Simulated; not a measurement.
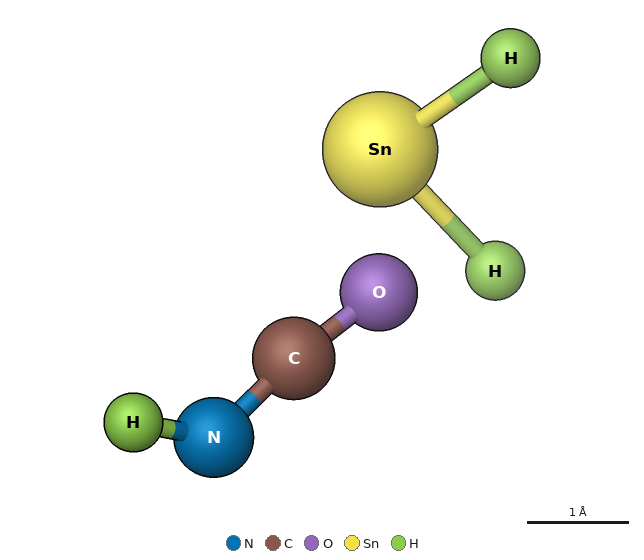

The structure as it stands in the input.

The calculation was set up as follows.

```yaml
crystal:
  periodic: [false, false, false]
  atoms:
    - {symbol: N, position_ang: [-0.654906, -2.275669, -0.592578]}
    - {symbol: C, position_ang: [-0.290446, -1.288635, -0.023513]}
    - {symbol: O, position_ang: [0.193888, -0.348724, 0.475284]}
    - {symbol: Sn, position_ang: [0.090132, 2.149433, -0.217953]}
    - {symbol: H, position_ang: [-1.547132, -2.734237, -0.569989]}
    - {symbol: H, position_ang: [0.461480, 2.482300, 1.479835]}
    - {symbol: H, position_ang: [1.808185, 1.947532, -0.596786]}
basis:
  gaussian: {orbitals: def2-SVP}
hamiltonian: {xc: {name: revPBE}, dispersion: d3bj}
md: {timestep: 0.5 fs, n_steps: 20, ensemble: nvt_langevin, temperature: 1000, initial_velocities: maxwell_boltzmann, friction: 0.01, seed: 967}
```

It was started with:

```sh
dft run in.yaml --threads 2 --pin off --events-out ev --progress --plain --max-ram 4352MiB
```

Output (its end):

```
mean field -10449.57642190 eV, -384.0148505274 hartree, gradient 2.6e-5 eV, S^2 0.000000; 1 other end points of the search recorded, 0 dependent functions left out
the calculation of the forces begins
reference -10449.57646677 eV, -384.0148521766 hartree; 23, 23 occupied and 60, 60 virtual orbitals, 938 factors
md step    20: t =    10.00 fs  T =   777.7 K  F+E_penalty+E_count = -10449.87511544 eV  E_kin = 0.703685 eV  (29 SCF iters, 3 dispersion substeps)
Total energy: -10449.87516032 eV, -384.0258289620 hartree
Atom 0 at    -0.857005    -2.259736    -0.662564 Å, force     2.652305     1.759206     0.852130 eV/Å
Atom 1 at    -0.312237    -1.335739    -0.054723 Å, force    -0.209393     2.176504     1.336046 eV/Å
Atom 2 at     0.195283    -0.369224     0.546821 Å, force    -1.408289    -3.595605    -2.169676 eV/Å
Atom 3 at     0.111456     2.162371    -0.223193 Å, force     0.922445    -0.337142     0.121510 eV/Å
Atom 4 at    -1.802890    -2.559374    -0.686119 Å, force    -1.187646    -0.394185     0.020296 eV/Å
Atom 5 at     0.624917     2.518846     1.482389 Å, force    -0.141344     0.037838    -0.082734 eV/Å
Atom 6 at     1.891255     1.606088    -0.515675 Å, force    -0.628077     0.353385    -0.077572 eV/Å
Dipole moment:    -0.648491    -0.587548    -0.162342 e Å
```

The calculation finished and met its thresholds.

The calculation behind this (7 atoms in its input) took 22 s of wall time on 2 threads of Arm Neoverse V2. The host was shared, and the program was a development build.
